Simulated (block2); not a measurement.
# N2H (dinitrogen monohydride) at DMRG/STO-3G

What is the energy change on altering one bond length of N2H (dinitrogen monohydride) at DMRG/STO-3G? 

Program for the calculation: block2 0.5.4.

4 further runs of the same task are left out: 4 set aside as unsound or not needed.

**1. The system as given**

N2H: 3 atoms, total charge 0, spin state doublet. SMILES: `[N]=N`. The coordinates come from a GFN2-xTB relaxation.

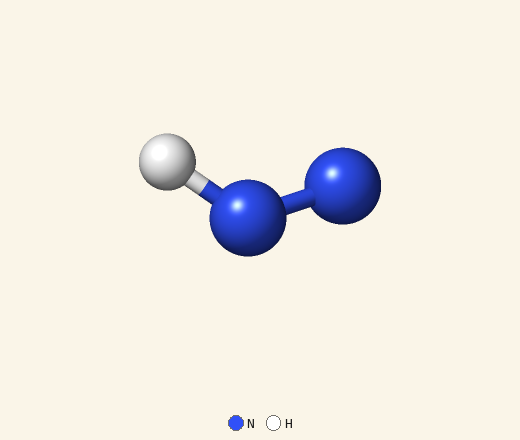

Viewed from a chosen angle; nitrogen blue, hydrogen white.

**2. A single-point energy at DMRG/STO-3G**

make_fcidump.py reads:

```python
from pyscf import ao2mo, cc, dft, gto, mcscf, mp, scf
from pyscf.tools import fcidump

mol = gto.M(atom="""
N      0.715210    -0.640440     0.325220
N     -0.243160    -0.185380    -0.152740
H     -0.472040     0.825820    -0.172480
""", basis="sto-3g", spin=1, verbose=3, max_memory=2000)
print("basis functions: %d" % (mol.nao))
mf = scf.ROHF(mol)
mf.conv_tol = 1e-10
mf.max_cycle = 200
mf.kernel()
if not mf.converged:
    mf = mf.newton().run(mf.mo_coeff, mf.mo_occ)
print("SCF energy: %.10f" % (mf.e_tot))
ref = scf.UHF(mol).run(mf.make_rdm1(), conv_tol=1e-10)
pt = mp.MP2(ref, frozen=2).run()
mycc = cc.CCSD(ref, frozen=2)
mycc.max_cycle = 150
mycc.kernel()
print(f"E(MP2): {pt.e_tot:.10f}")
if mycc.converged:
    print("CCSD total energy: %.10f" % (mycc.e_tot))
    print(f"E(CCSD(T)): {mycc.e_tot + mycc.ccsd_t():.10f}")
ks = dft.UKS(mol, xc="revpbe").set(conv_tol=1e-9, verbose=3).run(mf.make_rdm1())
if ks.converged:
    print(f"E(revPBE): {ks.e_tot:.8f}")
ks = dft.UKS(mol, xc="lda,vwn5").set(conv_tol=1e-9, verbose=3).run(mf.make_rdm1())
if ks.converged:
    print("E(SVWN5): %.8f" % (ks.e_tot))
ks = dft.UKS(mol, xc="pbe0").set(conv_tol=1e-9, verbose=3).run(mf.make_rdm1())
if ks.converged:
    print(f"E(PBE0): {ks.e_tot:.8f}")
ks = dft.UKS(mol, xc="tpss").set(conv_tol=1e-9, verbose=3).run(mf.make_rdm1())
if ks.converged:
    print("E(TPSS): %.8f" % (ks.e_tot))
ks = dft.UKS(mol, xc="m062x").set(conv_tol=1e-9, verbose=3).run(mf.make_rdm1())
if ks.converged:
    print("E(M06-2X): %.8f" % (ks.e_tot))
occ_no, mo = mcscf.addons.make_natural_orbitals(cc.CCSD(mf.to_uhf(), frozen=2).run())
mf.mo_coeff = mo
cas = mcscf.CASCI(mf, 9, 11)
h1, ecore = cas.get_h1eff()
fcidump.from_integrals("FCIDUMP", h1, cas.get_h2eff(), 9, 11, nuc=ecore, ms=1)
ci = mcscf.CASCI(mf, 9, (6, 5))
ci.fix_spin_(ss=0.75)
ci.fcisolver.conv_tol = 1e-10
ci.fcisolver.max_cycle = 200
ci.kernel()
print(f"E(FCI): {ci.e_tot:.10f}")
```

input.conf reads:

```
sym c1
orbitals FCIDUMP
nelec 11
spin 1
irrep 1
schedule
0 50 1E-08 1E-04
4 75 1E-08 1E-04
8 100 1E-08 1E-05
12 100 1E-09 0.0
end
maxiter 18
sweep_tol 1E-07
gaopt default
mem 2g
num_thrds 1
prefix ./tmp
outputlevel 2
onepdm
```

The run is started by

```
$ python make_fcidump.py && block2main input.conf
```

The program printed:

```text
$ python make_fcidump.py
basis functions: 11
converged SCF energy = -107.976546424066
SCF energy: -107.9765464241
converged SCF energy = -107.982355178416  <S^2> = 0.90708648  2S+1 = 2.1513591
E(UMP2) = -108.077529810747  E_corr = -0.0951746323306849
E(SCS-UMP2) = -108.078027198506  E_corr = -0.0956720200900813
E(UCCSD) = -108.1112107503259  E_corr = -0.1288555719096751
E(MP2): -108.0775298107
CCSD total energy: -108.1112107503
UCCSD(T) correction = -0.00148562368515076
E(CCSD(T)): -108.1126963740
converged SCF energy = -108.539297485061  <S^2> = 0.75137664  2S+1 = 2.0013762
E(revPBE): -108.53929749
converged SCF energy = -107.644861765007  <S^2> = 0.75086102  2S+1 = 2.0008608
E(SVWN5): -107.64486177
converged SCF energy = -108.443024701679  <S^2> = 0.7528575  2S+1 = 2.0028555
E(PBE0): -108.44302470
converged SCF energy = -108.591310189649  <S^2> = 0.75227876  2S+1 = 2.0022775
E(TPSS): -108.59131019
converged SCF energy = -108.544938911011  <S^2> = 0.75405869  2S+1 = 2.0040546
E(M06-2X): -108.54493891
E(UCCSD) = -108.1105997700661  E_corr = -0.1340533460006013
CASCI E = -108.114052666168  E(CI) = -34.9306956643909  S^2 = 0.7500000
E(FCI): -108.1140526662

$ block2main input.conf

[... 60 lines left out ...]
 --> Site =    1-   2 .. Mmps =   10 Ndav =  14 E =   -107.1151211331 Error = 0.00e+00 FLOPS = 7.49e+08 Tdav = 0.01 T = 0.02
[... 33 lines left out ...]
 --> Site =    1-   2 .. Mmps =   10 Ndav =   1 E =   -108.1139759397 Error = 0.00e+00 FLOPS = 5.74e+08 Tdav = 0.00 T = 0.01
[... 33 lines left out ...]
 --> Site =    1-   2 .. Mmps =   10 Ndav =   1 E =   -108.1139930880 Error = 0.00e+00 FLOPS = 5.69e+08 Tdav = 0.00 T = 0.01
[... 33 lines left out ...]
 --> Site =    1-   2 .. Mmps =   10 Ndav =   1 E =   -108.1140477577 Error = 0.00e+00 FLOPS = 7.64e+08 Tdav = 0.00 T = 0.01
[... 33 lines left out ...]
 --> Site =    1-   2 .. Mmps =   10 Ndav =   1 E =   -108.1140477905 Error = 0.00e+00 FLOPS = 7.41e+08 Tdav = 0.00 T = 0.01
[... 33 lines left out ...]
 --> Site =    1-   2 .. Mmps =   10 Ndav =   1 E =   -108.1140523755 Error = 0.00e+00 FLOPS = 8.79e+08 Tdav = 0.00 T = 0.01
[... 33 lines left out ...]
 --> Site =    1-   2 .. Mmps =   10 Ndav =   1 E =   -108.1140523758 Error = 0.00e+00 FLOPS = 8.43e+08 Tdav = 0.00 T = 0.01
[... 44 lines left out ...]
 <-- Site =    5-   6 .. Nterms =            7 Error =  0.000000000000/ 0.000000000000 FLOPS = 9.09e+08 Tmult = 0.00 T = 0.00
 <-- Site =    4-   5 .. Nterms =            9 Error =  0.000000000000/ 0.000000000000 FLOPS = 1.50e+09 Tmult = 0.00 T = 0.01
 <-- Site =    3-   4 .. Nterms =           11 Error =  0.000000034071/ 0.000000000000 FLOPS = 1.30e+09 Tmult = 0.00 T = 0.01
 <-- Site =    2-   3 .. Nterms =           13 Error =  0.000000000000/ 0.000000000000 FLOPS = 8.40e+08 Tmult = 0.00 T = 0.01
 <-- Site =    1-   2 .. Nterms =           15 Error =  0.000000000000/ 0.000000000000 FLOPS = 5.41e+08 Tmult = 0.00 T = 0.01
 <-- Site =    0-   1 .. Nterms =           17 Error =  0.000000000000/ 0.000000000000 FLOPS = 6.72e+08 Tmult = 0.00 T = 0.01
[... 7 lines left out ...]
NPDM Sorting | Nsites =     9 | Nmaxops =  2 | DotSite = 2 | SymbolFree = T | Compressed = T | LowMem = F | Mem = 648 B
 Site =     0 ..  T = 0.000
 Site =     1 ..  T = 0.000
 Site =     2 ..  T = 0.000
 Site =     3 ..  T = 0.000
 Site =     4 ..  T = 0.000
 Site =     5 ..  T = 0.000
 Site =     6 ..  T = 0.000
 Site =     7 ..  T = 0.000
Ttotal =      0.001

DMRG OCC =   1.993 1.985 1.976 1.968 1.915 1.019 0.093 0.029 0.022
```

Run time: 14 s. Hardware: 1 thread of Arm Neoverse N1, shared host; peak memory 0.17 GiB.

**3. The distorted shape: the energy at DMRG/STO-3G**

prepare.py reads:

```python
from pyscf import ao2mo, cc, dft, gto, mcscf, mp, scf
from pyscf.tools import fcidump

mol = gto.M(atom="mol.xyz", basis="sto-3g", spin=1, verbose=4)
print("nao                      = %d" % (mol.nao))
mf = scf.ROHF(mol)
mf.conv_tol = 1e-10
mf.max_cycle = 200
mf.kernel()
if not mf.converged:
    mf = mf.newton().run(mf.mo_coeff, mf.mo_occ)
print(f"E(SCF)                   = {mf.e_tot:.10f}")
ref = scf.UHF(mol).run(mf.make_rdm1(), conv_tol=1e-10)
pt = mp.MP2(ref, frozen=2).run()
mycc = cc.CCSD(ref, frozen=2)
mycc.max_cycle = 150
mycc.kernel()
print("E(MP2)                   = %.10f" % (pt.e_tot))
if mycc.converged:
    print("E(CCSD)                  = %.10f" % (mycc.e_tot))
    print(f"CCSD(T) total energy     = {mycc.e_tot + mycc.ccsd_t():.10f}")
ks = dft.UKS(mol, xc="revpbe").set(conv_tol=1e-9, verbose=3).run(mf.make_rdm1())
if ks.converged:
    print(f"E(revPBE)                = {ks.e_tot:.8f}")
ks = dft.UKS(mol, xc="lda,vwn5").set(conv_tol=1e-9, verbose=3).run(mf.make_rdm1())
if ks.converged:
    print("E(SVWN5)                 = %.8f" % (ks.e_tot))
ks = dft.UKS(mol, xc="pbe0").set(conv_tol=1e-9, verbose=3).run(mf.make_rdm1())
if ks.converged:
    print("E(PBE0)                  = %.8f" % (ks.e_tot))
ks = dft.UKS(mol, xc="tpss").set(conv_tol=1e-9, verbose=3).run(mf.make_rdm1())
if ks.converged:
    print(f"E(TPSS)                  = {ks.e_tot:.8f}")
ks = dft.UKS(mol, xc="m062x").set(conv_tol=1e-9, verbose=3).run(mf.make_rdm1())
if ks.converged:
    print("E(M06-2X)                = %.8f" % (ks.e_tot))
occ_no, mo = mcscf.addons.make_natural_orbitals(mp.MP2(mf.to_uhf(), frozen=2).run())
mf.mo_coeff = mo
cas = mcscf.CASCI(mf, 9, 11)
h1, ecore = cas.get_h1eff()
fcidump.from_integrals("FCIDUMP", h1, cas.get_h2eff(), 9, 11, nuc=ecore, ms=1)
ci = mcscf.CASCI(mf, 9, (6, 5))
ci.fix_spin_(ss=0.75)
ci.fcisolver.conv_tol = 1e-10
ci.fcisolver.max_cycle = 200
ci.kernel()
print("exact diagonalisation    = %.10f" % (ci.e_tot))
```

dmrg.conf reads:

```
sym c1
orbitals FCIDUMP
nelec 11
spin 1
irrep 1
occ 2 2 2 2 2 1 0 0 0
cbias 0.1
schedule
0 25 1E-08 1E-04
2 50 1E-08 1E-04
6 100 1E-08 1E-05
9 100 1E-09 0.0
end
maxiter 15
sweep_tol 1E-07
noreorder
mem 1g
num_thrds 1
prefix ./tmp
outputlevel 2
onepdm
```

The run is started by

```
$ python prepare.py && block2main dmrg.conf
```

The program printed:

```text
$ python prepare.py

[INPUT] verbose = 4
[INPUT] num. atoms = 3
[INPUT] num. electrons = 15
[INPUT] charge = 0
[INPUT] spin (= nelec alpha-beta = 2S) = 1
[INPUT] symmetry False subgroup None
[INPUT] Mole.unit = angstrom
[INPUT] Symbol           X                Y                Z      unit          X                Y                Z       unit  Magmom
[INPUT]  1 N      1.865294000000  -1.186531000000   0.898792000000 AA    3.524894801794  -2.242218628306   1.698470722950 Bohr   0.0
[INPUT]  2 N     -0.243160000000  -0.185380000000  -0.152740000000 AA   -0.459505804449  -0.350317428972  -0.288636768266 Bohr   0.0
[INPUT]  3 H     -0.472040000000   0.825820000000  -0.172480000000 AA   -0.892026319840   1.560573628188  -0.325939961965 Bohr   0.0

nuclear repulsion = 14.8354935526523
number of shells = 7
number of NR pGTOs = 33
number of NR cGTOs = 11
basis = sto-3g
ecp = {}
CPU time:         0.73
nao                      = 11

******** <class 'pyscf.scf.rohf.ROHF'> ********
method = ROHF
initial guess = minao
damping factor = 0
level_shift factor = 0
DIIS = <class 'pyscf.scf.diis.CDIIS'>
diis_start_cycle = 1
diis_space = 8
diis_damp = 0
SCF conv_tol = 1e-10
SCF conv_tol_grad = None
SCF max_cycles = 200
direct_scf = True
direct_scf_tol = 1e-13
chkfile to save SCF result = tmpssbl_gev
max_memory 1800 MB (current use 108 MB)
num. doubly occ = 7  num. singly occ = 1
[... 348 lines left out ...]
converged SCF energy = -107.352365225197  <S^2> = 2.5293817  2S+1 = 3.3342956
[... 139 lines left out ...]
 --> Site =    5-   6 .. Mmps =   25 Ndav =  18 E =   -107.9830230011 Error = 1.69e-04 FLOPS = 4.90e+08 Tdav = 0.03 T = 0.04
[... 31 lines left out ...]
 --> Site =    3-   4 .. Mmps =   50 Ndav =   7 E =   -108.0038803811 Error = 4.00e-08 FLOPS = 6.53e+08 Tdav = 0.03 T = 0.05
[... 31 lines left out ...]
 --> Site =    1-   2 .. Mmps =   10 Ndav =   1 E =   -108.0040041261 Error = 0.00e+00 FLOPS = 4.91e+08 Tdav = 0.00 T = 0.01
[... 22 lines left out ...]
 <-- Site =    0-   1 .. Mmps =   18 Ndav =   1 E =   -108.0040041493 Error = 7.94e-18 FLOPS = 3.82e+08 Tdav = 0.00 T = 0.01
[... 31 lines left out ...]
 <-- Site =    2-   3 .. Mmps =  100 Ndav =   1 E =   -108.0040094811 Error = 3.30e-10 FLOPS = 9.88e+08 Tdav = 0.00 T = 0.04
[... 31 lines left out ...]
 <-- Site =    4-   5 .. Mmps =   86 Ndav =   3 E =   -108.0040095023 Error = 8.34e-14 FLOPS = 1.59e+09 Tdav = 0.06 T = 0.10
[... 42 lines left out ...]
 --> Site =    2-   3 .. Nterms =           13 Error =  0.000000000000/ 0.000000000000 FLOPS = 7.46e+08 Tmult = 0.00 T = 0.01
 --> Site =    3-   4 .. Nterms =           11 Error =  0.000000000000/ 0.000000000000 FLOPS = 1.39e+09 Tmult = 0.00 T = 0.01
 --> Site =    4-   5 .. Nterms =            9 Error =  0.000000000000/ 0.000000000000 FLOPS = 1.70e+09 Tmult = 0.00 T = 0.01
 --> Site =    5-   6 .. Nterms =            7 Error =  0.000000000000/ 0.000000000000 FLOPS = 9.87e+08 Tmult = 0.00 T = 0.01
 --> Site =    6-   7 .. Nterms =            5 Error =  0.000000000000/ 0.000000000000 FLOPS = 4.85e+08 Tmult = 0.00 T = 0.01
 --> Site =    7-   8 .. Nterms =            4 Error =  0.000000000000/ 0.000000000000 FLOPS = 2.20e+08 Tmult = 0.00 T = 0.01
[... 7 lines left out ...]
NPDM Sorting | Nsites =     9 | Nmaxops =  2 | DotSite = 2 | SymbolFree = T | Compressed = T | LowMem = F | Mem = 648 B
 Site =     0 ..  T = 0.000
 Site =     1 ..  T = 0.000
 Site =     2 ..  T = 0.000
 Site =     3 ..  T = 0.000
 Site =     4 ..  T = 0.000
 Site =     5 ..  T = 0.000
 Site =     6 ..  T = 0.000
 Site =     7 ..  T = 0.000
Ttotal =      0.001

DMRG OCC =   1.100 1.893 1.998 1.964 1.171 1.001 0.843 0.032 0.999
```

It took 20 s on 1 thread of Arm Neoverse N1, shared host; peak memory 0.17 GiB.

**4. Results**

Level: DMRG/STO-3G, 2 core orbitals frozen.

```
                                                         quantity          value
                                 run 1, DMRG/STO-3G: total energy  -108.11405 Eh
                                    distorted shape: total energy  -108.00401 Eh
energy change with the N1–N2 bond stretched from 1.164 to 2.560 Å       2.994 eV
```

With the N1–N2 bond stretched from 1.164 to 2.560 Å the energy rises by 2.99 eV (289 kJ/mol). The first shape isn't relaxed at this level, so the change isn't measured from a minimum. The minimal basis adds a large error of its own.
